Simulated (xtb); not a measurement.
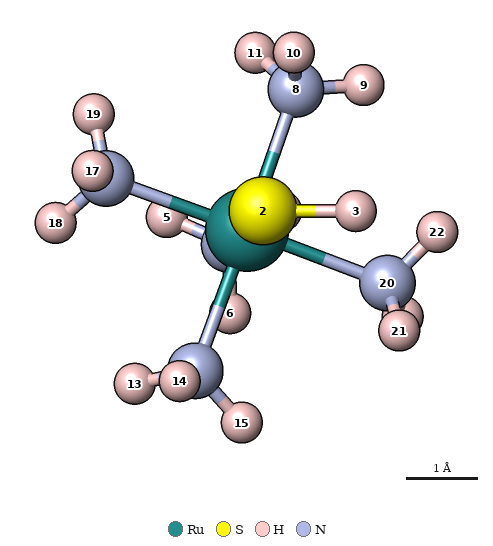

Fig. 1: The input geometry (ball-and-stick view, seen at a tilt; atoms are numbered from 1 in the order of the input). Sticks mark near contacts. Bond lengths as drawn: H–N 1.02 Å, H–S 1.32 Å, N–Ru 2.14 to 2.19 Å and Ru–S 2.34 Å.

## Single-point calculation of RuN5H16S (charge +2)

The run: single-point calculation of RuN5H16S, charge +2, multiplicity 2. Method and program: GFN2-xTB (xtb 6.7.1 later snapshot).

The geometry comes from this level: GFN2-xTB.

## Input file (start.xyz)
```
23

Ru    -0.01240000     0.03956000     0.22851000
S      0.01275000     0.09279000     2.57118000
H      0.45113000    -1.12546000     2.84426000
N     -0.01249000     0.04561000    -1.96134000
H      0.08368000     0.98649000    -2.34678000
H     -0.87387000    -0.34018000    -2.35162000
H      0.75360000    -0.50819000    -2.34850000
N      2.12997000     0.08341000     0.12661000
H      2.56556000    -0.81358000    -0.09523000
H      2.48894000     0.36174000     1.04306000
H      2.49889000     0.75725000    -0.54819000
N     -2.15692000     0.02099000     0.16086000
H     -2.55907000     0.71768000    -0.46924000
H     -2.49903000     0.24549000     1.09796000
H     -2.57530000    -0.87683000    -0.09188000
N     -0.05731000     2.17861000     0.24782000
H     -0.15360000     2.46681000     1.22300000
H     -0.84455000     2.59232000    -0.25168000
H      0.78435000     2.63805000    -0.10158000
N     -0.00256000    -2.09833000     0.23805000
H     -0.66846000    -2.44157000     0.93314000
H      0.90272000    -2.48853000     0.50182000
H     -0.25604000    -2.53411000    -0.65022000
```

## File .CHRG
```
2
```

## File .UHF
```
1
```

## File xtb.inp
```
$scc
   guess=gasteiger
$end
```

Run on 1 thread of Arm Neoverse V2, 24 GiB of memory available, shared host.

Command:
```bash
xtb start.xyz --gfn 2 -I xtb.inp --scc > run.log
```

## Output
```
* xtb version 6.7.1
   ID    Z sym.   atoms
    1   44 Ru     1
    2   16 S      2
    3    1 H      3, 5-7, 9-11, 13-15, 17-19, 21-23
    4    7 N      4, 8, 12, 16, 20

           -------------------------------------------------
          |                Calculation Setup                |
           -------------------------------------------------

          program call               : xtb start.xyz --gfn 2 -I xtb.inp --scc
          coordinate file            : start.xyz
          omp threads                :                     1

molecular fragmentation (1/2 indicates fragments):
11111111111111111112222
# atoms in fragment 1/2:    19     4
 fragment masses (1/2) :      202.26       17.03
CMA distance (Bohr)    :   4.544
constraining FC (au)   :  0.0500

using GFN CN
 sum q :  0.2000000D+01
 point charge moment (au)
     X       Y       Z
  -0.0014   0.0154   0.4369  total (Debye):    1.111

           -------------------------------------------------
          |                 G F N 2 - x T B                 |
           -------------------------------------------------

      * Hamiltonian:
        H0-scaling (s, p, d)           1.850000    2.230000    2.230000
        zeta-weighting                 0.500000
      * Dispersion:
        s8                             2.700000
        a1                             0.520000
        a2                             5.000000
        s9                             5.000000
      * Repulsion:
        kExp                           1.500000    1.000000
        rExp                           1.000000
      * Coulomb:
        alpha                          2.000000
        third order                    shell-resolved
        anisotropic                    true
        a3                             3.000000
        a5                             4.000000
        cn-shift                       1.200000
        cn-exp                         4.000000
        max-rad                        5.000000

          ...................................................
          :                      SETUP                      :
          :.................................................:
          :  # basis functions                  56          :
          :  # atomic orbitals                  54          :
          :  # shells                           32          :
          :  # electrons                        53          :
          :  max. iterations                   250          :
          :  Hamiltonian                  GFN2-xTB          :
          :  restarted?                      false          :
          :  GBSA solvation                  false          :
          :  PC potential                    false          :
          :  electronic temp.          300.0000000     K    :
          :  accuracy                    1.0000000          :
          :  -> integral cutoff          0.2500000E+02      :
          :  -> integral neglect         0.1000000E-07      :
          :  -> SCF convergence          0.1000000E-05 Eh   :
          :  -> wf. convergence          0.1000000E-03 e    :
          :  Broyden damping             0.4000000          :
          :  net charge                          2          :
          :  unpaired electrons                  1          :
          ...................................................

 iter      E             dE          RMSdq      gap      omega  full diag
   1    -25.5731902 -0.255732E+02  0.107E+01    0.40       0.0  T
   2    -22.5771947  0.299600E+01  0.148E+01    0.52       1.0  T
   3    -28.5677057 -0.599051E+01  0.372E+00    2.32       1.0  T
   4    -28.5984421 -0.307364E-01  0.224E+00    2.53       1.0  T
   5    -28.6140242 -0.155821E-01  0.175E+00    2.59       1.0  T
   6    -28.6073647  0.665954E-02  0.990E-01    2.53       1.0  T
   7    -28.6108537 -0.348906E-02  0.114E+00    2.61       1.0  T
   8    -28.6151180 -0.426430E-02  0.289E-01    2.56       1.0  T
   9    -28.6163059 -0.118784E-02  0.126E-01    2.57       1.0  T
  10    -28.6162557  0.501347E-04  0.150E-01    2.57       1.0  T
  11    -28.6163320 -0.762328E-04  0.550E-02    2.57       1.0  T
  12    -28.6163484 -0.164504E-04  0.167E-02    2.57       1.2  T
  13    -28.6163482  0.196720E-06  0.149E-02    2.57       1.4  T
  14    -28.6163485 -0.312510E-06  0.903E-03    2.57       2.3  T
  15    -28.6163489 -0.321295E-06  0.320E-03    2.57       6.5  T
  16    -28.6163489 -0.286321E-07  0.174E-03    2.57      12.0  T
  17    -28.6163489 -0.154687E-07  0.959E-04    2.57      21.8  T
  18    -28.6163489 -0.253342E-08  0.474E-04    2.57      44.0  T

   *** convergence criteria satisfied after 18 iterations ***

         #    Occupation            Energy/Eh            Energy/eV
      -------------------------------------------------------------
         1        2.0000           -0.9755631             -26.5464
       ...           ...                  ...                  ...
        21        2.0000           -0.7467654             -20.3205
        22        2.0000           -0.7349417             -19.9988
        23        2.0000           -0.6629294             -18.0392
        24        2.0000           -0.6604063             -17.9706
        25        1.9999           -0.6437957             -17.5186
        26        1.9964           -0.6403597             -17.4251
        27        1.0037           -0.6296841             -17.1346 (HOMO)
        28                         -0.5352270             -14.5643 (LUMO)
        29                         -0.5288901             -14.3918
        30                         -0.4016401             -10.9292
        31                         -0.3410318              -9.2799
        32                         -0.3051791              -8.3043
       ...                                ...                  ...
        54                          1.4367921              39.0971
      -------------------------------------------------------------
                  HL-Gap            0.0944571 Eh            2.5703 eV
             Fermi-level           -0.6087324 Eh          -16.5645 eV

 SCC (total)                   0 d,  0 h,  0 min,  0.014 sec
 SCC setup                      ...        0 min,  0.000 sec (  0.582%)
 Dispersion                     ...        0 min,  0.000 sec (  0.518%)
 classical contributions        ...        0 min,  0.000 sec (  0.118%)
 integral evaluation            ...        0 min,  0.002 sec ( 10.599%)
 iterations                     ...        0 min,  0.009 sec ( 62.592%)
 molecular gradient             ...        0 min,  0.003 sec ( 24.373%)
 printout                       ...        0 min,  0.000 sec (  1.145%)

         :::::::::::::::::::::::::::::::::::::::::::::::::::::
         ::                     SUMMARY                     ::
         :::::::::::::::::::::::::::::::::::::::::::::::::::::
         :: total energy             -28.338811077003 Eh    ::
         :: gradient norm              0.011875333495 Eh/a0 ::
         :: HOMO-LUMO gap              2.570309465118 eV    ::
         ::.................................................::
         :: SCC energy               -28.616080195164 Eh    ::
         :: -> isotropic ES            0.312847125644 Eh    ::
         :: -> anisotropic ES         -0.030797204543 Eh    ::
         :: -> anisotropic XC          0.013716700552 Eh    ::
         :: -> dispersion             -0.016770044646 Eh    ::
         :: repulsion energy           0.277269118160 Eh    ::
         :: add. restraining           0.000000000000 Eh    ::
         :: total charge               2.000000000000 e     ::
         :::::::::::::::::::::::::::::::::::::::::::::::::::::

           -------------------------------------------------
          |                Property Printout                |
           -------------------------------------------------

    * Orbital Energies and Occupations

         #    Occupation            Energy/Eh            Energy/eV
      -------------------------------------------------------------
         1        2.0000           -0.9755631             -26.5464
       ...           ...                  ...                  ...
        15        2.0000           -0.8102792             -22.0488
        16        2.0000           -0.8097301             -22.0339
        17        2.0000           -0.7895503             -21.4848
        18        2.0000           -0.7525545             -20.4780
        19        2.0000           -0.7509336             -20.4339
        20        2.0000           -0.7481429             -20.3580
        21        2.0000           -0.7467654             -20.3205
        22        2.0000           -0.7349417             -19.9988
        23        2.0000           -0.6629294             -18.0392
        24        2.0000           -0.6604063             -17.9706
        25        1.9999           -0.6437957             -17.5186
        26        1.9964           -0.6403597             -17.4251
        27        1.0037           -0.6296841             -17.1346 (HOMO)
        28                         -0.5352270             -14.5643 (LUMO)
        29                         -0.5288901             -14.3918
        30                         -0.4016401             -10.9292
        31                         -0.3410318              -9.2799
        32                         -0.3051791              -8.3043
        33                         -0.2980452              -8.1102
        34                         -0.2691414              -7.3237
        35                         -0.2498560              -6.7989
        36                         -0.2398473              -6.5266
        37                         -0.2283487              -6.2137
        38                         -0.2263925              -6.1605
       ...                                ...                  ...
        54                          1.4367921              39.0971
      -------------------------------------------------------------
                  HL-Gap            0.0944571 Eh            2.5703 eV
             Fermi-level           -0.6087324 Eh          -16.5645 eV

     #   Z          covCN         q      C6AA      α(0)
     1  44          4.796    -0.186   325.167    38.197
     2  16          1.825    -0.142   147.004    20.407
     3   1          0.923     0.195     1.123     1.657
     4   7          3.331    -0.284    27.323     7.764
     5   1          0.860     0.227     0.976     1.548
     6   1          0.860     0.226     0.981     1.551
     7   1          0.860     0.227     0.979     1.550
     8   7          3.362    -0.267    26.900     7.703
     9   1          0.860     0.232     0.958     1.533
    10   1          0.859     0.245     0.902     1.487
    11   1          0.859     0.233     0.954     1.530
    12   7          3.362    -0.267    26.892     7.702
    13   1          0.860     0.232     0.957     1.532
    14   1          0.860     0.247     0.895     1.482
    15   1          0.859     0.233     0.953     1.530
    16   7          3.366    -0.276    27.120     7.735
    17   1          0.860     0.247     0.896     1.483
    18   1          0.860     0.229     0.969     1.542
    19   1          0.860     0.230     0.967     1.541
    20   7          3.367    -0.277    27.151     7.739
    21   1          0.860     0.237     0.937     1.517
    22   1          0.860     0.231     0.961     1.536
    23   1          0.860     0.229     0.969     1.542

 Mol. C6AA /au·bohr⁶  :       5086.749695
 Mol. C8AA /au·bohr⁸  :     193178.188398
 Mol. α(0) /au        :        121.807501

Wiberg/Mayer (AO) data.
largest (>0.10) Wiberg bond orders for each atom

 ---------------------------------------------------------------------------
     #   Z sym  total        # sym  WBO       # sym  WBO       # sym  WBO
 ---------------------------------------------------------------------------
     1  44      4.752 --     2      1.351    12      0.620     8      0.618
                            16      0.602    20      0.594     4      0.533
     2  16      2.404 --     1      1.351     3      0.924
     3   1      0.962 --     2      0.924
     4   7      3.395 --     6      0.920     7      0.920     5      0.919
                             1      0.533
     5   1      0.948 --     4      0.919
     6   1      0.949 --     4      0.920
     7   1      0.949 --     4      0.920
     8   7      3.432 --     9      0.913    11      0.911    10      0.905
                             1      0.618
     9   1      0.946 --     8      0.913
    10   1      0.940 --     8      0.905
    11   1      0.946 --     8      0.911
    12   7      3.434 --    13      0.913    15      0.912    14      0.905
                             1      0.620
    13   1      0.946 --    12      0.913
    14   1      0.939 --    12      0.905
    15   1      0.945 --    12      0.912
    16   7      3.423 --    18      0.916    19      0.915    17      0.906
                             1      0.602
    17   1      0.939 --    16      0.906
    18   1      0.947 --    16      0.916
    19   1      0.947 --    16      0.915
    20   7      3.416 --    23      0.916    22      0.914    21      0.909
                             1      0.594
    21   1      0.944 --    20      0.909
    22   1      0.946 --    20      0.914
    23   1      0.947 --    20      0.916
 ---------------------------------------------------------------------------

Topologies differ in total number of bonds
Writing topology from bond orders to xtbtopo.mol

molecular dipole:
                 x           y           z       tot (Debye)
 q only:        0.045      -0.177      -0.846
   full:        0.074      -0.309      -1.049       2.787
molecular quadrupole (traceless):
                xx          xy          yy          xz          yz          zz
 q only:        5.243      -0.433       5.173       0.964      -3.318     -10.416
  q+dip:        5.310      -0.474       5.461       1.321      -4.382     -10.771
   full:        5.371      -0.487       5.541       1.374      -4.563     -10.912

           -------------------------------------------------
          | TOTAL ENERGY              -28.338811077003 Eh   |
          | GRADIENT NORM               0.011875333495 Eh/α |
          | HOMO-LUMO GAP               2.570309465118 eV   |
           -------------------------------------------------

------------------------------------------------------------------------
------------------------------------------------------------------------
 total:
 *  cpu-time:     0 d,  0 h,  0 min,  0.021 sec
 * ratio c/w:     1.000 speedup
 SCF:
 *  cpu-time:     0 d,  0 h,  0 min,  0.014 sec
 * ratio c/w:     1.000 speedup
```

## Standard error
```
normal termination of xtb
```

## Results in brief

```csv
quantity,value
outcome,converged
electrons treated,53
total energy,−28.338811 hartree
dispersion energy,−0.016770 hartree
basis functions,56
peak memory,0.075 GiB
```

Settings chosen away from the usual ones: method = gfn2-xtb; task = energy; x = {"guess": "gasteiger"}. The record of the run, not the program, notes: no spin polarisation: high-spin states lie too high.
